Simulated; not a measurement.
**Geometry relaxation of AlSiH$_{4}$Cl$_{2}$OF**

System: AlSiH$_{4}$Cl$_{2}$OF.
Method: UKS r2SCANh-D4/6-31G.

The input holds or restrains some coordinates. It belongs to a series of runs on one base structure; here: pulled along the bonds that form and break, towards end A.

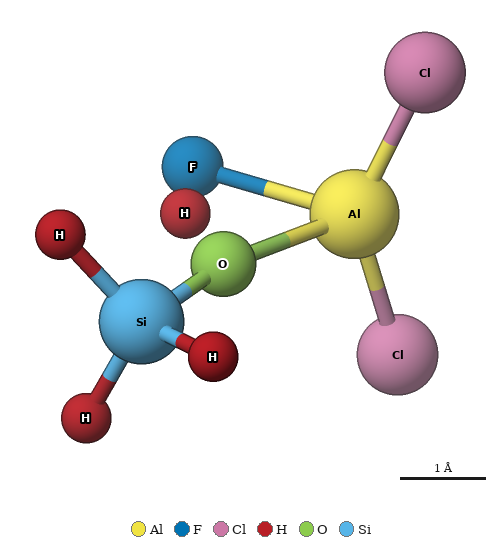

The input geometry (ball-and-stick view, seen at a tilt). Sticks mark near contacts.

The input
```yaml
crystal:
  periodic: [false, false, false]
  atoms:
    - { symbol: Al, position_ang: [-1.7706, 0.7548, -0.4896] }
    - { symbol: F, position_ang: [-1.8485, -1.0441, 0.6143] }
    - { symbol: Cl, position_ang: [-2.0066, 0.2646, -2.4225] }
    - { symbol: Cl, position_ang: [-2.2745, 2.2095, 0.7998] }
    - { symbol: H, position_ang: [-0.7062, -0.6925, 0.4803] }
    - { symbol: O, position_ang: [0.2227, 0.0711, 0.0663] }
    - { symbol: Si, position_ang: [1.7882, -0.315, 0.2075] }
    - { symbol: H, position_ang: [2.0467, -1.4516, -0.6772] }
    - { symbol: H, position_ang: [1.996, -0.6606, 1.6143] }
    - { symbol: H, position_ang: [2.5528, 0.8638, -0.193] }
magnetization:
  spin_polarized: true
basis:
  gaussian: { orbitals: "6-31G" }
hamiltonian:
  xc: r2scanh
  dispersion: d4
relax:
  f_tol: 0.15
  max_steps: 25
  restrain:
    - { distance: [0, 5], at: 3.17, k: 30.0 }
    - { distance: [4, 1], at: 2.18, k: 30.0 }
    - { distance: [0, 1], at: 1.78, k: 30.0 }
    - { distance: [4, 5], at: 0.97, k: 30.0 }
```

Machine: 2 threads of AMD EPYC (Zen 3), 24 GiB of memory available, shared host.

Run as:
```bash
dft run input.yaml --threads 2 --pin off --max-ram 3072MiB --backend cpu --events-out ev --progress --plain --runs-dir out
```

What the program printed
```
The last accepted step is kept in [file] (removed where the run ends without a failure and the disk answers)
Engine: dft, x86_64-unknown-linux-gnu
Functional definition: r2SCANh
  parameter a = 0.1
  parameter k0 = 0.174
  parameter k1 = 0.065
  parameter a1 = 4.9479
  exchange = (1 - a)*r2scan_x(k0 = k0, k1 = k1, a1 = a1) + a*exact_x
  correlation = r2scan_c
911 factors; integrals over basis functions are off by at most 2.0e-4 eV
mean field evaluation 1: about -44337.0323 eV, gradient 3.9e1 eV
mean field evaluation 2: about -44324.0204 eV, gradient 7.0e1 eV
mean field evaluation 4: about -44342.6761 eV, gradient 4.0e0 eV
mean field evaluation 8: about -44342.7501 eV, gradient 3.4e-2 eV
mean field evaluation 16: about -44342.7501 eV, gradient 8.0e-6 eV
mean field -44342.75014487 eV, -1629.5660112283 hartree, gradient 8.0e-6 eV, S^2 0.000000; 0 other end points of the search recorded, 0 dependent functions left out
the calculation of the forces begins
reference -44342.75016153 eV, -1629.5660118407 hartree; 41, 41 occupied and 37, 37 virtual orbitals, 911 factors
relax step   1: F+E_penalty+E_count = -44342.82538450 eV  Δ(F+E_penalty+E_count) = +0.000e0 eV  max|allowed force component| = 7.573e0 eV/Å  E_restraint = 32.06674237 eV  max|allowed force component, restraints' pulls added| = 3.613e1 eV/Å  Δτ_max = 0.0000 Å  (28 SCF iters, accepted)
  distance Al 0 - O 5 = 2.1794 Å
  distance H 4 - F 1 = 1.2027 Å
  distance Al 0 - F 1 = 2.1120 Å
  distance H 4 - O 5 = 1.2717 Å
these checks for a lower state are left out or cut short: starts, cluster_reference, orbital_swaps, neighbouring_geometries, increment
911 factors; integrals over basis functions are off by at most 2.1e-4 eV
mean field -44342.58666040 eV, -1629.5600032849 hartree, gradient 1.5e-5 eV, S^2 0.000000; 0 other end points of the search recorded, 0 dependent functions left out
[... from here on the field's lines of each further geometry are left out, up to the last ...]
relax step   2: F+E_penalty+E_count = -44342.66071693 eV  Δ(F+E_penalty+E_count) = +1.647e-1 eV  max|allowed force component| = 9.657e0 eV/Å  E_restraint = 15.50042954 eV  max|allowed force component, restraints' pulls added| = 2.518e1 eV/Å  Δτ_max = 0.1973 Å  (34 SCF iters, accepted)
relax step   3: F+E_penalty+E_count = -44342.79858382 eV  Δ(F+E_penalty+E_count) = -1.379e-1 eV  max|allowed force component| = 7.184e0 eV/Å  E_restraint = 5.00395322 eV  max|allowed force component, restraints' pulls added| = 1.166e1 eV/Å  Δτ_max = 0.1978 Å  (30 SCF iters, accepted)
relax step   4: F+E_penalty+E_count = -44342.87410245 eV  Δ(F+E_penalty+E_count) = -7.552e-2 eV  max|allowed force component| = 5.613e0 eV/Å  E_restraint = 0.89048022 eV  max|allowed force component, restraints' pulls added| = 4.973e0 eV/Å  Δτ_max = 0.1977 Å  (30 SCF iters, accepted)
relax step   5: F+E_penalty+E_count = -44343.39817590 eV  Δ(F+E_penalty+E_count) = -5.241e-1 eV  max|allowed force component| = 3.147e0 eV/Å  E_restraint = 0.07607538 eV  max|allowed force component, restraints' pulls added| = 1.427e0 eV/Å  Δτ_max = 0.1949 Å  (29 SCF iters, accepted)
relax step   6: F+E_penalty+E_count = -44343.70156382 eV  Δ(F+E_penalty+E_count) = -3.034e-1 eV  max|allowed force component| = 1.285e0 eV/Å  E_restraint = 0.04186343 eV  max|allowed force component, restraints' pulls added| = 5.156e-1 eV/Å  Δτ_max = 0.1948 Å  (30 SCF iters, accepted)
relax step   7: F+E_penalty+E_count = -44343.83219166 eV  Δ(F+E_penalty+E_count) = -1.306e-1 eV  max|allowed force component| = 1.079e0 eV/Å  E_restraint = 0.02771515 eV  max|allowed force component, restraints' pulls added| = 4.989e-1 eV/Å  Δτ_max = 0.1960 Å  (30 SCF iters, accepted)
relax step   8: F+E_penalty+E_count = -44343.85864696 eV  Δ(F+E_penalty+E_count) = -2.646e-2 eV  max|allowed force component| = 1.101e0 eV/Å  E_restraint = 0.02318834 eV  max|allowed force component, restraints' pulls added| = 4.187e-1 eV/Å  Δτ_max = 0.2000 Å  (29 SCF iters, accepted)
relax step   9: F+E_penalty+E_count = -44343.87395413 eV  Δ(F+E_penalty+E_count) = -1.531e-2 eV  max|allowed force component| = 1.096e0 eV/Å  E_restraint = 0.03249201 eV  max|allowed force component, restraints' pulls added| = 7.768e-1 eV/Å  Δτ_max = 0.1336 Å  (29 SCF iters, accepted)
relax step  10: F+E_penalty+E_count = -44343.83798193 eV  Δ(F+E_penalty+E_count) = +3.597e-2 eV  max|allowed force component| = 1.057e0 eV/Å  E_restraint = 0.01987417 eV  max|allowed force component, restraints' pulls added| = 6.484e-1 eV/Å  Δτ_max = 0.1907 Å  (30 SCF iters, rejected (line search))
the calculation of the forces begins
reference -44343.82282155 eV, -1629.6054313693 hartree; 41, 41 occupied and 37, 37 virtual orbitals, 911 factors
relax step  11: F+E_penalty+E_count = -44343.88854139 eV  Δ(F+E_penalty+E_count) = -1.459e-2 eV  max|allowed force component| = 1.075e0 eV/Å  E_restraint = 0.02680495 eV  max|allowed force component, restraints' pulls added| = 1.166e-1 eV/Å  Δτ_max = 0.0765 Å  (29 SCF iters, accepted)
  distance Al 0 - O 5 = 3.1445 Å
  distance H 4 - F 1 = 2.1772 Å
  distance Al 0 - F 1 = 1.7464 Å
  distance H 4 - O 5 = 0.9700 Å
911 factors; integrals over basis functions are off by at most 1.8e-4 eV
mean field evaluation 96: about -44343.8220 eV, gradient 3.8e-1 eV
```

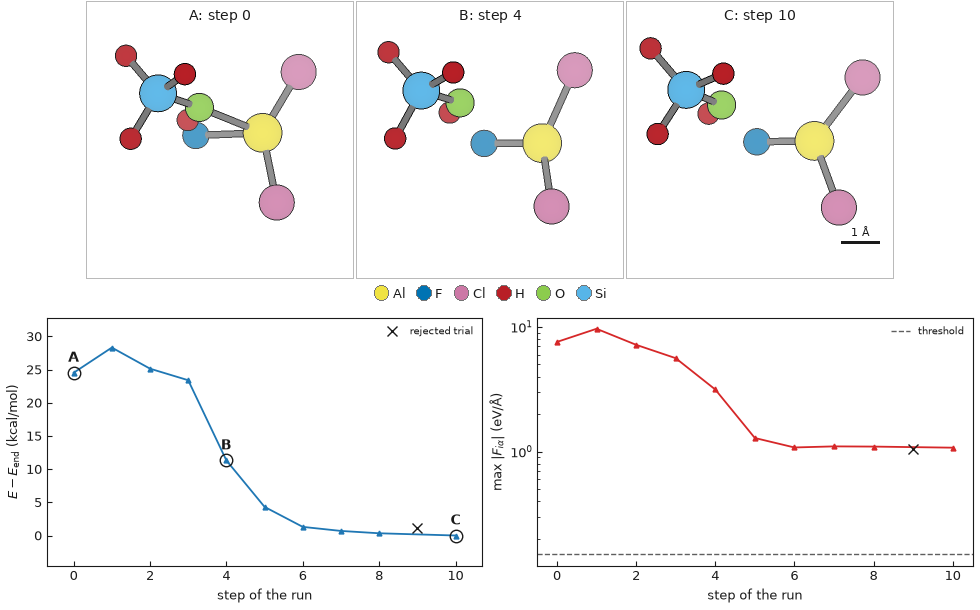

Frames of the restrained relaxation (ball-and-stick view, seen at a tilt) above the curves, on which the letters mark them (the first geometry is step 0 here and step 1 in the log).

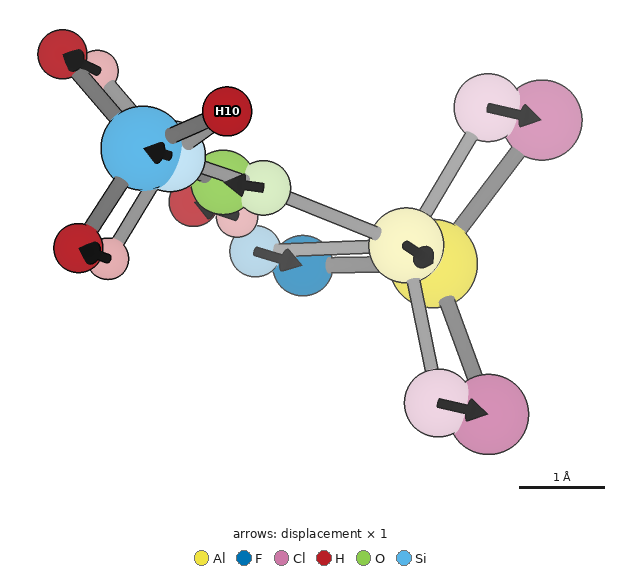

Start (faint) and end (solid) with the displacements as black arrows, at true length (ball-and-stick view, seen at a tilt). The two geometries are laid on each other by the best rigid fit. After 10 geometry steps the energy has fallen by 24.5 kcal/mol. The largest force component goes from 7.6 to 1.1 eV/Å. The line search rejected the trial step at point 9 (counted from 0) and went back. Cl4 moves most after the best rigid fit: 0.69 Å. Largest moves by element: Cl 0.69 Å, Al 0.68 Å, H 0.67 Å, F 0.64 Å, O 0.49 Å, Si 0.38 Å. Among the contacts that change: Al1–O6 2.179 → 3.144 Å, Al1–F2 2.112 → 1.746 Å, H5–O6 1.272 → 0.970 Å, Al1–Cl3 2.008 → 2.160 Å. New bonds form: H5–O6 (1.27 → 0.97 Å). Bonds break: Al1–O6 (2.18 → 3.14 Å). Among the angles that change: Cl3–Al1–Cl4 139.9° → 122.2°, F2–Al1–Cl4 105.8° → 119.0°, F2–Al1–Cl3 106.9° → 118.3°. (Atoms are counted from 1 in the order of the input.)

```
mean field -44343.82280362 eV, -1629.6054307103 hartree, gradient 1.6e-5 eV, S^2 0.000000; 1 other end points of the search recorded, 0 dependent functions left out
the calculation of the forces begins
reference -44343.82282155 eV, -1629.6054313693 hartree; 41, 41 occupied and 37, 37 virtual orbitals, 911 factors
Total energy: -44343.88855933 eV, -1629.6078471880 hartree
Atom 0 at    -2.457651     0.728961    -0.494063 Å, force     0.682266    -1.074648     0.688313 eV/Å
Atom 1 at    -2.372776    -0.757266     0.419126 Å, force    -0.046727     0.903433    -0.533713 eV/Å
Atom 2 at    -2.483112     0.604166    -2.649931 Å, force    -0.001531    -0.000157     0.037225 eV/Å
Atom 3 at    -2.802217     2.583983     0.556682 Å, force     0.007082    -0.049217    -0.011623 eV/Å
Atom 4 at    -0.222628    -0.957176     0.696734 Å, force     0.003099    -0.064092     0.010156 eV/Å
Atom 5 at     0.395139    -0.304923     0.330790 Å, force    -0.577350     0.267464    -0.178648 eV/Å
Atom 6 at     2.120589    -0.463078     0.299123 Å, force    -0.057766     0.062159    -0.019735 eV/Å
Atom 7 at     2.554056    -1.559010    -0.631948 Å, force    -0.001696    -0.009987     0.017294 eV/Å
Atom 8 at     2.666822    -0.734348     1.673025 Å, force    -0.015190    -0.009957    -0.014010 eV/Å
Atom 9 at     2.601780     0.858691    -0.199339 Å, force     0.007812    -0.024997     0.004743 eV/Å
Dipole moment:     0.350180    -0.306411     0.166988 e Å
```

Trajectory as extended XYZ (Å, eV, eV/Å), 11 frames, from step=1 to step=11
```
10
Properties=species:S:1:pos:R:3:forces:R:3 step=1 energy=-44342.82538
Al   -1.7706    0.7548   -0.4896    3.3411  -3.5333   2.4212
F    -1.8485   -1.0441    0.6143    0.1579   1.9583  -1.2131
Cl   -2.0066    0.2646   -2.4225   -0.5354  -0.4910  -2.8912
Cl   -2.2745    2.2095    0.7998   -0.8880   2.2650   1.6707
H    -0.7062   -0.6925    0.4803    1.6719   0.0271   0.1388
O     0.2227    0.0711    0.0663   -7.5727   0.5015  -0.3488
Si    1.7882   -0.3150    0.2075    2.4188  -0.3556   0.0831
H     2.0467   -1.4516   -0.6772    0.4235  -0.5963  -0.3558
H     1.9960   -0.6606    1.6143    0.4063  -0.2357   0.6408
H     2.5528    0.8638   -0.1930    0.5766   0.4600  -0.1457
10
Properties=species:S:1:pos:R:3:forces:R:3 step=2 energy=-44342.66072
Al   -1.9646    0.7199   -0.4818    1.9677  -4.0751   2.5801
F    -1.9899   -0.9934    0.5726    0.3280   2.5482  -1.5793
Cl   -2.0173    0.2584   -2.4602   -0.2334  -0.2406  -2.3218
Cl   -2.2900    2.2396    0.8217   -0.5363   1.9883   1.2823
H    -0.5310   -0.6414    0.4616    2.2652   0.9115  -0.3232
O     0.3112    0.0059    0.1240   -9.6573   0.2325  -0.0897
Si    1.8543   -0.3323    0.2151    3.7592  -0.8022   0.2587
H     2.0564   -1.4625   -0.6831    0.6942  -0.7063  -0.4176
H     2.0069   -0.6657    1.6256    0.7889  -0.3390   0.7806
H     2.5640    0.8715   -0.1954    0.6239   0.4827  -0.1701
10
Properties=species:S:1:pos:R:3:forces:R:3 step=3 energy=-44342.79858
Al   -2.1565    0.6739   -0.4699    1.2165  -3.6346   2.3267
F    -2.1536   -0.9316    0.5218    0.1348   2.2955  -1.4528
Cl   -2.0168    0.2575   -2.4865   -0.1016  -0.0142  -1.6663
Cl   -2.2930    2.2637    0.8351   -0.3109   1.5084   0.7698
H    -0.3358   -0.6098    0.4596   -0.7157  -0.8319   0.5893
O     0.3771   -0.0443    0.1722   -7.1836   2.1987  -1.0344
Si    1.9124   -0.3450    0.2196    4.3184  -0.8698   0.2759
H     2.0697   -1.4727   -0.6895    0.8700  -0.7411  -0.4399
H     2.0230   -0.6710    1.6366    1.0842  -0.4012   0.8168
H     2.5735    0.8793   -0.1985    0.6879   0.4902  -0.1851
10
Properties=species:S:1:pos:R:3:forces:R:3 step=4 energy=-44342.87410
Al   -2.3506    0.6365   -0.4634    1.2277  -2.0642   1.4016
F    -2.3025   -0.8760    0.4737   -0.0416   1.2380  -0.8114
Cl   -2.0208    0.2633   -2.5161   -0.1865   0.1675  -0.7771
Cl   -2.3002    2.2938    0.8428   -0.2751   0.7840   0.1744
H    -0.2408   -0.6285    0.4893   -1.1932  -0.9990   0.6407
O     0.4419   -0.0524    0.1990   -5.6125   2.2591  -1.0447
Si    1.9974   -0.3561    0.2239    3.0438  -0.8122   0.2839
H     2.1047   -1.4911   -0.6999    0.9773  -0.6113  -0.3264
H     2.0680   -0.6830    1.6556    1.2573  -0.3938   0.6329
H     2.6028    0.8935   -0.2047    0.8029   0.4319  -0.1740
10
Properties=species:S:1:pos:R:3:forces:R:3 step=5 energy=-44343.39818
Al   -2.5268    0.6311   -0.4732    1.4393  -1.1252   0.8227
F    -2.4229   -0.8532    0.4385   -0.1694   0.7431  -0.4701
Cl   -2.0939    0.3162   -2.5555   -0.3212   0.2195  -0.1858
Cl   -2.3743    2.3524    0.8041   -0.3357   0.2495  -0.1556
H    -0.2581   -0.6647    0.5487    0.1497   0.0006   0.0570
O     0.4238   -0.0523    0.2252   -3.1470   0.5929  -0.3143
Si    2.0558   -0.3683    0.2351    0.6973  -0.5597   0.3311
H     2.2460   -1.5230   -0.6966    0.5704  -0.1018  -0.0092
H     2.2565   -0.7263    1.6795    0.7618  -0.1175  -0.0340
H     2.6940    0.8882   -0.2056    0.3548   0.0986  -0.0417
10
Properties=species:S:1:pos:R:3:forces:R:3 step=6 energy=-44343.70156
Al   -2.5567    0.6482   -0.4866    1.2852  -1.0702   0.7880
F    -2.4422   -0.8384    0.4295   -0.1270   0.8845  -0.5508
Cl   -2.2354    0.3980   -2.6068   -0.2652   0.1645   0.0094
Cl   -2.5193    2.4262    0.7363   -0.2615   0.0526  -0.1925
H    -0.2698   -0.7048    0.5946   -0.2330  -0.3704   0.2280
O     0.3893   -0.0870    0.2617   -1.0798   0.5571  -0.3845
Si    2.0675   -0.3975    0.2593    0.3796  -0.3133   0.2378
H     2.3805   -1.5368   -0.6767    0.1157   0.0626   0.0791
H     2.4479   -0.7627    1.6784    0.1923   0.0207  -0.2241
H     2.7382    0.8549   -0.1896   -0.0062   0.0119   0.0097
10
Properties=species:S:1:pos:R:3:forces:R:3 step=7 energy=-44343.83219
Al   -2.5235    0.6770   -0.4984    0.9654  -0.9459   0.7150
F    -2.4230   -0.8060    0.4219   -0.0427   0.8943  -0.5622
Cl   -2.3875    0.4880   -2.6522   -0.1347   0.0950   0.1575
Cl   -2.6786    2.5053    0.6541   -0.1169  -0.1106  -0.1911
H    -0.2450   -0.8041    0.6546    0.2211   0.1145  -0.0504
O     0.3991   -0.1561    0.3073   -1.0788   0.0429  -0.1191
Si    2.1022   -0.4266    0.2806    0.2238  -0.1411   0.1294
H     2.4563   -1.5469   -0.6627    0.0141   0.0551   0.0551
H     2.5695   -0.7799    1.6735    0.0360   0.0295  -0.1545
H     2.7306    0.8493   -0.1784   -0.0873  -0.0339   0.0204
10
Properties=species:S:1:pos:R:3:forces:R:3 step=8 energy=-44343.85865
Al   -2.4959    0.7175   -0.5135    0.9898  -1.1006   0.7409
F    -2.3389   -0.7621    0.4003   -0.2843   0.8748  -0.5247
Cl   -2.4408    0.5745   -2.6706   -0.0872   0.0434   0.0874
Cl   -2.7355    2.5653    0.5838   -0.0743  -0.0712  -0.0871
H    -0.1907   -0.9565    0.7721   -0.0809   0.1294  -0.1290
O     0.3676   -0.2843    0.3435   -0.5319   0.1714  -0.0989
Si    2.0923   -0.4373    0.2832    0.0921  -0.0936   0.0525
H     2.4981   -1.5387   -0.6566    0.0251   0.0311   0.0127
H     2.6230   -0.7517    1.6580    0.0268   0.0357  -0.0692
H     2.6210    0.8733   -0.1999   -0.0752  -0.0204   0.0155
10
Properties=species:S:1:pos:R:3:forces:R:3 step=9 energy=-44343.87395
Al   -2.4619    0.7192   -0.4940    0.6000  -1.0965   0.7783
F    -2.3625   -0.7616    0.4449   -0.0090   1.0546  -0.6882
Cl   -2.5541    0.6142   -2.6521    0.0359  -0.0521   0.0800
Cl   -2.8558    2.5849    0.5292    0.0457  -0.1019  -0.0045
H    -0.2109   -0.9262    0.6685    0.2327   0.2900  -0.1637
O     0.4070   -0.2575    0.3016   -0.7896  -0.1963   0.0855
Si    2.1333   -0.4711    0.3111    0.0873   0.1395  -0.1034
H     2.5644   -1.5644   -0.6261   -0.0574  -0.0121   0.0236
H     2.6723   -0.7768    1.6838   -0.1223   0.0101  -0.0291
H     2.6682    0.8393   -0.1666   -0.0233  -0.0352   0.0215
10
Properties=species:S:1:pos:R:3:forces:R:3 step=10 energy=-44343.83798 accepted=F
Al   -2.4218    0.7444   -0.4938    0.5612  -1.0569   0.7750
F    -2.4359   -0.7279    0.4418    0.0641   0.8120  -0.5868
Cl   -2.3904    0.6210   -2.6485    0.0124  -0.0052   0.0300
Cl   -2.7557    2.5958    0.5651    0.0215  -0.0070  -0.0326
H    -0.2932   -1.0562    0.6881    0.4175  -0.0814   0.0497
O     0.3811   -0.4277    0.3836   -0.5054   0.6256  -0.3951
Si    2.1154   -0.4392    0.2875   -0.6484  -0.4132   0.1790
H     2.5853   -1.5347   -0.6195    0.0480  -0.0180  -0.0817
H     2.7055   -0.6651    1.6430    0.0785   0.0379   0.0991
H     2.5095    0.8896   -0.2471   -0.0494   0.1063  -0.0366
10
Properties=species:S:1:pos:R:3:forces:R:3 step=11 energy=-44343.88854
Al   -2.4577    0.7290   -0.4941    0.6823  -1.0746   0.6883
F    -2.3728   -0.7573    0.4191   -0.0467   0.9034  -0.5337
Cl   -2.4831    0.6042   -2.6499   -0.0015  -0.0002   0.0372
Cl   -2.8022    2.5840    0.5567    0.0071  -0.0492  -0.0116
H    -0.2226   -0.9572    0.6967    0.0031  -0.0641   0.0102
O     0.3951   -0.3049    0.3308   -0.5774   0.2675  -0.1786
Si    2.1206   -0.4631    0.2991   -0.0578   0.0622  -0.0197
H     2.5541   -1.5590   -0.6319   -0.0017  -0.0100   0.0173
H     2.6668   -0.7343    1.6730   -0.0152  -0.0100  -0.0140
H     2.6018    0.8587   -0.1993    0.0078  -0.0250   0.0047
```

Key numbers

| quantity | value |
| --- | --- |
| outcome | converged under the restraints of the input |
| total energy | −44343.8886 eV |
| mean-field energy | −44343.8228 eV |
| largest force (length of the vector) at the end, held atoms and coordinates included | 1.447 eV/Å |
| wall time | 78 s (CPU time 2.5 min) |
| peak memory | 0.39 GiB |
